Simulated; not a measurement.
**Tc of Ba (Im-3m) from its phonons**

What Tc do the phonons of Ba (Im-3m) give, and how does it depend on μ*? The cell shown first is a relaxed one, from steps not shown here.

Program: an electronic-structure code. Level of theory: DFT PBE, scalar-relativistic, plane waves, PAW; PAW set soft_1. Results are calculated unless marked as measured.

### Step 1. The cell after earlier relaxation steps

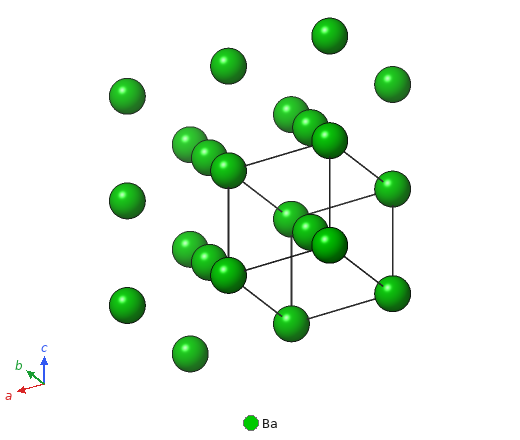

The starting structure, seen from a free direction (barium green). 2×1×2 cells are drawn. This picture shows the conventional cell, with its axes. Some periodic images of atoms are drawn too.

### Step 2. Electron–phonon run: q 4×4×4, k 12×12×12, scattering 16×16×16

The run that gives the couplings also evaluates McMillan's and Allen and Dynes's formulas and, where asked, the Eliashberg equations, over a range of μ*.

Contents of input.yaml:

```yaml
crystal:
  lattice:
    - [-2.5065, 2.5065, 2.5065]
    - [2.5065, -2.5065, 2.5065]
    - [2.5065, 2.5065, -2.5065]
  atoms:
    - { symbol: Ba, position: [0.0, 0.0, 0.0] }
kpoints:
  mp_grid: { grid: [12, 12, 12] }
hamiltonian:
  xc: pbe
  pseudopotentials: { kind: paw, paw: { folder: soft_1 } }
scf:
  occupations: { method: methfessel_paxton, width: 0.2 }
output:
  eigenvalues: true
phonons:
  method: dfpt
  qmesh: [4, 4, 4]
  temperatures: { t_max: 1000, t_step: 50 }
  qpath:
    path:
      - [[0.0, 0.0, 0.0], [0.5, -0.5, 0.5], [0.0, 0.0, 0.5], [0.0, 0.0, 0.0], [0.25, 0.25, 0.25], [0.5, -0.5, 0.5]]
      - [[0.25, 0.25, 0.25], [0.0, 0.0, 0.5]]
    npoints: 6
  electrical_resistivity:
    mesh: [16, 16, 16]
    temperatures: [20.0, 50.0, 80.0, 100.0, 150.0, 200.0, 273.0, 300.0, 400.0, 500.0, 600.0, 800.0]
  superconductivity: { mesh: [16, 16, 16] }
```

The run is started by

```console
> dft run input.yaml --threads 16 --pin off --max-ram 92160MiB --backend cuda --events-out ev --progress --plain --runs-dir out --max-vram 78GiB
```

Numbers of over 12 decimals in the logs are rounded to 6 here.

Output:

```text
Engine: dft, aarch64-unknown-linux-gnu
Pseudopotentials: kind: paw
Pseudopotential: Ba, paw, valence charge 10, recommended cutoff 420 eV (normal), soft_1/Ba.paw
Functional definition: PBE
  parameter kappa = 0.804
  parameter beta = 0.066725
  exchange = pbe_x(kappa = kappa, mu = beta*pi^2/3)
  correlation = pbe_c(beta = beta)
[...]
Crystal: 1 atoms, lattice volume = 62.989 Å³
Basis set: ecut = 420 eV, 1253 PW (Γ), exchange–correlation on 60×60×60 points (8 copies of the dense FFT grid, shifted against one another)
Bands: 9, of which v1, the nominal top of the filled ones, is band 5 counted from 1 (4 counted from 0)
Symmetry: 48 space group operations
k-points: 72 of 1728
Non-local potential: Ba, projectors of the file, l = 0: 3, l = 1: 2, l = 2: 2, l = 3: 2
PAW form: soft (Blöchl's): semilocal exchange-correlation on the pseudo side does not see the compensation charge
PAW one-centre angular grid: Ba, 194 points (default); XC on 64 Gauss nodes
Initial density: superposition of atomic densities (chi_scale 0.1, normalization cell)
Initial wavefunctions: pseudopotential atomic-orbital guess
[...]
Functional: x = pbe(κ = 0.804, μ = 0.219515), c = pbe(β = 0.066725)
SCF iter   1: F=—  HF=-5949.693098 eV  |F-HF|=—  |Δ(HF+E_count)|=         —  Δρ=4.91e-3  dr2=1.06e-2  ethr=3.10e-3  ⟨swp⟩=7.2  Hψ=5781  notcnv=0
preconditioner: auto → Kerker (q_TF=auto, 2.008 Å⁻¹)  [metal: Δε(μ)=0.013 eV  Ē_g=2.787 eV  σ=0.200 eV  W_gap=0.05  n_scr=12 (ndim 8)  ℏωp=6.6 eV  f_vac=0.000  D(μ)=1.26/eV (n_scr^D=12)]
SCF iter   2: F=—  HF=-5949.696530 eV  |F-HF|=—  |Δ(HF+E_count)|=   3.43e-3  S|Δr|=    0.00e0  Δρ=2.94e-3  dr2=4.42e-3  ethr=1.06e-4  ⟨swp⟩=1.0  Hψ=1224  notcnv=0
[...]
SCF iter   9: F=-5949.699830 eV  HF=-5949.699830 eV  |F-HF|=9.09e-13  |Δ(HF+E_count)|=  3.18e-11  S|Δr|=    0.00e0  Δρ=2.34e-8  dr2=2.01e-13  ethr=1.00e-12  ⟨swp⟩=5.9  Hψ=3492  notcnv=0
SCF 1 converged in 9 iterations: F = -5949.699830 eV  dr2 = 2.01e-13
  greatest PAW one-centre occupation: 0.960 electrons in one spin orbital (limit 2), on the Ba atom at site 0 (counted from 0), in its partial waves of l = 0
[...]
NSCF: frozen V_eff on 72 k-points, pencils in batches of 32, up to order 36
[...]
NSCF: frozen V_eff on 72 k-points
[...]
DFPT response loops at q = (0, 0, 0) (fractional): preconditioner auto → Kerker (q_TF=auto, 2.008 Å⁻¹) (partly filled bands, converged f_vac=0.000); β = 1.00, the filter's whole step (`scf.mixing.beta` (0.50) is not read by the response loops under this deck's `scf.mixing.preconditioner`; to damp them name `kerker` or `kerker_dos`, under which they read `scf.mixing.beta`, and type it under 1.00, their step now; both keys bind the ground state too); Anderson in place of MSR1; while a model of the screening serves, it and β = 1 on shorter waves in the place of filter and β
[...]
NSCF: frozen V_eff on 72 k-points
[...]
DFPT response loops at q = (0, 0, 0.25) (fractional): mixed as the last ones told, above
[...]
DFPT response loops at q = (0, 0, -0.5) (fractional): mixed as the last ones told, above
[...]
DFPT response loops at q = (0, 0.25, 0.25) (fractional): mixed as the last ones told, above
[...]
DFPT response loops at q = (0.25, 0.25, 0.25) (fractional): mixed as the last ones told, above
[...]
DFPT response loops at q = (0.25, 0.25, -0.25) (fractional): mixed as the last ones told, above
[...]
DFPT response loops at q = (0.25, -0.5, -0.5) (fractional): mixed as the last ones told, above
[...]
DFPT response loops at q = (-0.5, -0.5, -0.5) (fractional): mixed as the last ones told, above
[...]
SCF iter   1: F=—  HF=-5949.693098 eV  |F-HF|=—  |Δ(HF+E_count)|=         —  Δρ=4.91e-3  dr2=1.06e-2  ethr=3.10e-3  ⟨swp⟩=7.2  Hψ=5781  notcnv=0
SCF iter   2: F=—  HF=-5949.696530 eV  |F-HF|=—  |Δ(HF+E_count)|=   3.43e-3  S|Δr|=    0.00e0  Δρ=2.94e-3  dr2=4.42e-3  ethr=1.06e-4  ⟨swp⟩=1.0  Hψ=1224  notcnv=0
SCF iter   3: F=—  HF=-5949.699700 eV  |F-HF|=—  |Δ(HF+E_count)|=   3.17e-3  S|Δr|=    0.00e0  Δρ=4.86e-4  dr2=1.95e-4  ethr=4.42e-5  ⟨swp⟩=2.8  Hψ=946  notcnv=0
SCF iter   4: F=—  HF=-5949.699838 eV  |F-HF|=—  |Δ(HF+E_count)|=   1.38e-4  S|Δr|=    0.00e0  Δρ=7.74e-5  dr2=6.16e-6  ethr=1.95e-6  ⟨swp⟩=2.9  Hψ=1062  notcnv=0
[...]
SCF 2 converged in 9 iterations: F = -5949.699830 eV  dr2 = 2.03e-13
[...]
SCF converged after 9 iterations
[...]
mean free path at 50 K (of a tensor a third of its trace): 84.9 nm by what each carries, 61.4 by the Fermi surface alone
  Hall coefficient in a weak field at 50 K (a third of the trace): 1.451e-9 m³/C (as a tensor it moves by 11.6 % between the two finest meshes); by each state's relaxation time: 1.607e-9 m³/C; by a constant relaxation time: 8.930e-10 m³/C
  mean free path at 80 K (of a tensor a third of its trace): 47.0 nm by what each carries, 34.5 by the Fermi surface alone
  Hall coefficient in a weak field at 80 K (a third of the trace): 1.417e-9 m³/C (as a tensor it moves by 11.6 % between the two finest meshes); by each state's relaxation time: 1.563e-9 m³/C; by a constant relaxation time: 8.931e-10 m³/C
  mean free path at 100 K (of a tensor a third of its trace): 36.6 nm by what each carries, 27.0 by the Fermi surface alone
  Hall coefficient in a weak field at 100 K (a third of the trace): 1.411e-9 m³/C (as a tensor it moves by 11.6 % between the two finest meshes); by each state's relaxation time: 1.554e-9 m³/C; by a constant relaxation time: 8.927e-10 m³/C
  mean free path at 150 K (of a tensor a third of its trace): 23.8 nm by what each carries, 17.6 by the Fermi surface alone
  Hall coefficient in a weak field at 150 K (a third of the trace): 1.406e-9 m³/C (as a tensor it moves by 11.3 % between the two finest meshes); by each state's relaxation time: 1.545e-9 m³/C; by a constant relaxation time: 8.922e-10 m³/C
  mean free path at 200 K (of a tensor a third of its trace): 17.7 nm by what each carries, 13.0 by the Fermi surface alone
  Hall coefficient in a weak field at 200 K (a third of the trace): 1.408e-9 m³/C (as a tensor it moves by 10.6 % between the two finest meshes); by each state's relaxation time: 1.544e-9 m³/C; by a constant relaxation time: 8.920e-10 m³/C
  mean free path at 273 K (of a tensor a third of its trace): 12.8 nm by what each carries, 9.46 by the Fermi surface alone
  Hall coefficient in a weak field at 273 K (a third of the trace): 1.415e-9 m³/C (as a tensor it moves by 9.4 % between the two finest meshes); by each state's relaxation time: 1.545e-9 m³/C; by a constant relaxation time: 8.910e-10 m³/C
  mean free path at 300 K (of a tensor a third of its trace): 11.7 nm by what each carries, 8.58 by the Fermi surface alone
  Hall coefficient in a weak field at 300 K (a third of the trace): 1.419e-9 m³/C (as a tensor it moves by 8.9 % between the two finest meshes); by each state's relaxation time: 1.546e-9 m³/C; by a constant relaxation time: 8.903e-10 m³/C
  mean free path at 400 K (of a tensor a third of its trace): 8.66 nm by what each carries, 6.36 by the Fermi surface alone
  Hall coefficient in a weak field at 400 K (a third of the trace): 1.435e-9 m³/C (as a tensor it moves by 7.1 % between the two finest meshes); by each state's relaxation time: 1.552e-9 m³/C; by a constant relaxation time: 8.853e-10 m³/C
  mean free path at 500 K (of a tensor a third of its trace): 6.87 nm by what each carries, 5.03 by the Fermi surface alone
  Hall coefficient in a weak field at 500 K (a third of the trace): 1.452e-9 m³/C (as a tensor it moves by 5.5 % between the two finest meshes); by each state's relaxation time: 1.557e-9 m³/C; by a constant relaxation time: 8.763e-10 m³/C
  mean free path at 600 K (of a tensor a third of its trace): 5.67 nm by what each carries, 4.13 by the Fermi surface alone
  Hall coefficient in a weak field at 600 K (a third of the trace): 1.468e-9 m³/C (as a tensor it moves by 3.9 % between the two finest meshes); by each state's relaxation time: 1.558e-9 m³/C; by a constant relaxation time: 8.633e-10 m³/C
  mean free path at 800 K (of a tensor a third of its trace): 4.17 nm by what each carries, 3.03 by the Fermi surface alone
  Hall coefficient in a weak field at 800 K (a third of the trace): 1.483e-9 m³/C (as a tensor it moves by 1.6 % between the two finest meshes); by each state's relaxation time: 1.541e-9 m³/C; by a constant relaxation time: 8.255e-10 m³/C
  the resistivity times a path that all electrons share, by the Fermi surface of the deck's mesh alone (a third of the trace): 2.532e-15 Ω·m²
  not converged in the mesh (λ; λ_tr; the resistivity at 20 K by 22.04 %; the resistivity at 50 K by 19.71 %; the resistivity at 80 K by 19.09 %; the resistivity at 100 K by 18.82 %; the resistivity at 150 K by 18.14 %; the resistivity at 200 K by 17.39 %; the resistivity at 273 K by 16.24 %; the resistivity at 300 K by 15.80 %; the resistivity at 400 K by 14.23 %; the resistivity at 500 K by 12.79 %; the resistivity [...]
  vibrations of 64 cells: unjudged by the run; compare a larger repeat
  the changes of the potential over all sites missed a rigid shift's by 0.00 % (the site terms' by 0.00 %)
  at the force constants' own smearing the fine mesh and the k-points of their solves give squared frequencies that differ by 2.6 % of the larger at the most, at (0, 0, -0.5)
--- Superconductivity: potentials and phonons of a 4×4×4 supercell ---
           mesh         λ    ħω_log (meV)  μ* declared at (meV)
       16×16×16    0.2379           4.876                5.614
          8×8×8    0.2246           4.591                5.367
          4×4×4    0.1291           4.480                5.251
  λ by the species' shares of the modes' patterns: Ba 0.2379
  with the Fermi level up to 9.3 meV (the hardest mode) off, states and modes as they are: density of states 0.5912 to 0.6075 /eV of one spin and cell, λ 0.2318 to 0.2390
  transition temperature on the deck's mesh (K), isotropic and anisotropic, restricted to the Fermi surface (FSR) and over the full bandwidth (FBW), and the last with the density of states resolved in a narrower window:
        μ*   McMillan   Allen–Dynes      iso. FSR      iso. FBW    aniso. FSR    aniso. FBW  narrow window
      0.08      0.007         0.007    none_found    none_found    none_found    none_found     none_found
      0.10      0.001         0.001    none_found    none_found    none_found    none_found     none_found
      0.12      0.000         0.000    none_found    none_found    none_found    none_found     none_found
      0.13      0.000         0.000    none_found    none_found    none_found    none_found     none_found
      0.14      0.000         0.000    none_found    none_found    none_found    none_found     none_found
      0.16      0.000         0.000    none_found    none_found    none_found    none_found     none_found
      0.20      0.000         0.000    none_found    none_found    none_found    none_found     none_found
  none_found: no transition down to 0.1 K
  isotope coefficients −∂ln Tc/∂ln M under μ* = 0.13, the force constants as they are, of the isotropic transitions restricted to the Fermi surface and over the full bandwidth: Ba - and -
  not converged in the mesh (λ): between neighbouring meshes, the two finest first, λ moves by 5.58 % and 42.53 % and the anisotropic transition temperature over the full bandwidth at μ* = 0.13 by nothing (neither mesh has one) and nothing (neither mesh has one); converged means that the two finest part by at most 2.00 % and 5.00 %
  vibrations of 64 cells: unjudged by the run; compare a larger repeat
  the changes of the potential over all sites missed a rigid shift's by 0.00 % (the site terms' by 0.00 %)
  at the force constants' own smearing the fine mesh and the k-points of their solves give squared frequencies that differ by 2.6 % of the larger at the most, at (0, 0, -0.5)
```

It took 30 s on 1 × NVIDIA GB200 with 16 threads of Arm Neoverse V2, shared host; peak memory 6.8 GiB.

Numbers from this step:

```yaml
volume_per_atom: 62.99 Å³/atom
metallic_on_mesh: yes
gap_on_the_k_mesh: 0 eV
zero_point_energy: 0.009403 eV/cell
share_of_imaginary_modes_in_the_plain_interpolation_between_solved_wavevectors: 0
highest_frequency_solved_or_plainly_interpolated: 75.21 cm⁻¹
debye_temperature_second_moment: 99 K
resistivity_at_300_k: 29.5 μΩ cm
coupling_constant_lambda: 0.2379
density_of_states_at_the_fermi_level: 0.6013 states/eV a spin and cell
log_mean_phonon_energy_omega_log: 4.876 meV
transport_coupling_constant_lambda_tr: 0.2188, 0.2188, 0.2188 (xx, yy, zz)
drude_plasma_energy: 2.801, 2.801, 2.801 eV (xx, yy, zz)
resistivity_times_mean_free_path: 25.32, 25.32, 25.32 × 10⁻¹⁶ Ω m² (xx, yy, zz)
second_moment_phonon_energy_omega: 5.614 meV
coupling_lambda_by_branch: 0.141, 0.0543, 0.0426 (branches by rank of frequency)
```

An empty cell: under 1 mK by a formula, or no transition down to the floor of the Eliashberg search. Transition temperatures:

| μ* | McMillan Tc (K) | Allen–Dynes Tc (K) |
| --- | --- | --- |
| 0.08 | 0.00703 | 0.00708 |
| 0.1 | 0.00136 | 0.00137 |
| 0.12 | - | - |
| 0.13 | - | - |
| 0.14 | - | - |
| 0.16 | - | - |
| 0.2 | - | - |

### Step 3. Coupling and resistivity: q 4×4×4, k 16×16×16, scattering 20×20×20

The next rung changes the k mesh of the density and its response; the scattering mesh, which samples the Fermi surface.

Edit input.yaml of step 2 so:

```diff
@@ -8,3 +8,3 @@
 kpoints:
-  mp_grid: { grid: [12, 12, 12] }
+  mp_grid: { grid: [16, 16, 16] }
 hamiltonian:
@@ -26,4 +26,4 @@
   electrical_resistivity:
-    mesh: [16, 16, 16]
+    mesh: [20, 20, 20]
     temperatures: [20.0, 50.0, 80.0, 100.0, 150.0, 200.0, 273.0, 300.0, 400.0, 500.0, 600.0, 800.0]
-  superconductivity: { mesh: [16, 16, 16] }
+  superconductivity: { mesh: [20, 20, 20] }
```

Output:

```text
[...]
Crystal: 1 atoms, lattice volume = 62.989 Å³
Basis set: ecut = 420 eV, 1253 PW (Γ), exchange–correlation on 60×60×60 points (8 copies of the dense FFT grid, shifted against one another)
Bands: 9, of which v1, the nominal top of the filled ones, is band 5 counted from 1 (4 counted from 0)
Symmetry: 48 space group operations
k-points: 145 of 4096
[...]
SCF iter   1: F=—  HF=-5949.693129 eV  |F-HF|=—  |Δ(HF+E_count)|=         —  Δρ=4.89e-3  dr2=1.06e-2  ethr=3.10e-3  ⟨swp⟩=7.1  Hψ=11635  notcnv=0
[...]
SCF iter   2: F=—  HF=-5949.696576 eV  |F-HF|=—  |Δ(HF+E_count)|=   3.45e-3  S|Δr|=    0.00e0  Δρ=2.93e-3  dr2=4.38e-3  ethr=1.06e-4  ⟨swp⟩=1.0  Hψ=2465  notcnv=0
[...]
SCF iter   9: F=-5949.699858 eV  HF=-5949.699858 eV  |F-HF|=9.09e-13  |Δ(HF+E_count)|=  2.00e-11  S|Δr|=    0.00e0  Δρ=2.08e-8  dr2=1.74e-13  ethr=1.00e-12  ⟨swp⟩=5.8  Hψ=6805  notcnv=0
SCF 1 converged in 9 iterations: F = -5949.699858 eV  dr2 = 1.74e-13
[...]
NSCF: frozen V_eff on 145 k-points, pencils in batches of 32, up to order 36
[...]
NSCF: frozen V_eff on 145 k-points
[...]
SCF iter   1: F=—  HF=-5949.693129 eV  |F-HF|=—  |Δ(HF+E_count)|=         —  Δρ=4.89e-3  dr2=1.06e-2  ethr=3.10e-3  ⟨swp⟩=7.1  Hψ=11635  notcnv=0
[...]
SCF iter   4: F=—  HF=-5949.699861 eV  |F-HF|=—  |Δ(HF+E_count)|=   1.34e-4  S|Δr|=    0.00e0  Δρ=7.58e-5  dr2=5.64e-6  ethr=1.94e-6  ⟨swp⟩=2.9  Hψ=2143  notcnv=0
[...]
SCF 2 converged in 9 iterations: F = -5949.699858 eV  dr2 = 1.72e-13
[...]
SCF converged after 9 iterations
[...]
vibrations of 64 cells: unjudged by the run; compare a larger repeat
[...]
--- Superconductivity: potentials and phonons of a 4×4×4 supercell ---
           mesh         λ    ħω_log (meV)  μ* declared at (meV)
       20×20×20    0.2286           4.872                5.611
       10×10×10    0.2363           4.889                5.604
          5×5×5    0.2047           4.282                5.089
  λ by the species' shares of the modes' patterns: Ba 0.2286
[...]
0.08      0.004         0.004    none_found    none_found    none_found    none_found     none_found
      0.10      0.001         0.001    none_found    none_found    none_found    none_found     none_found
      0.12      0.000         0.000    none_found    none_found    none_found    none_found     none_found
      0.13      0.000         0.000    none_found    none_found    none_found    none_found     none_found
      0.14      0.000         0.000    none_found    none_found    none_found    none_found     none_found
      0.16      0.000         0.000    none_found    none_found    none_found    none_found     none_found
      0.20      0.000         0.000    none_found    none_found    none_found    none_found     none_found
  none_found: no transition down to 0.1 K
[...]
vibrations of 64 cells: unjudged by the run; compare a larger repeat
[...]
```

It took 37 s on 1 × NVIDIA GB200 with 16 threads; peak memory 6.7 GiB.

Numbers from this step:

```
highest frequency, solved or plainly interpolated : 75.31 cm⁻¹
resistivity at 300 K                              : 29.44 μΩ cm
coupling constant λ                               : 0.2286
density of states at the Fermi level              : 0.5893 states/eV a spin and cell
log mean phonon energy ħω_log                     : 4.872 meV
transport coupling constant λ_tr                  : 0.2105, 0.2105, 0.2105 (xx, yy, zz)
Drude plasma energy                               : 2.789, 2.789, 2.789 eV (xx, yy, zz)
resistivity times mean free path                  : 25.6, 25.6, 25.6 × 10⁻¹⁶ Ω m² (xx, yy, zz)
second-moment phonon energy ħω₂                   : 5.611 meV
coupling λ by branch                              : 0.136, 0.0525, 0.0404 (branches by rank of frequency)
```

An empty cell: under 1 mK by a formula, or no transition down to the floor of the Eliashberg search. Transition temperatures:

| μ* | McMillan Tc (K) | Allen–Dynes Tc (K) |
| --- | --- | --- |
| 0.08 | 0.00427 | 0.0043 |
| 0.1 | - | - |
| 0.12 | - | - |
| 0.13 | - | - |
| 0.14 | - | - |
| 0.16 | - | - |
| 0.2 | - | - |

Between step 2 and this run (k-mesh 16×16×16 and scattering mesh 20×20×20) the value for the log mean phonon energy ħω_log moves from 4.88 meV to 4.87 meV.

(Part 1 of 2 ends here.)

[Logs are printed without paths, hosts, clocks, repeated set-up lines and the standing remarks that a program may print on its own settings, such as how far it seeks lower states.]

[Hosts, paths, dates, database ids (printed as entryN), source tags and the programs' standing remarks are cut or masked in the printed files.]
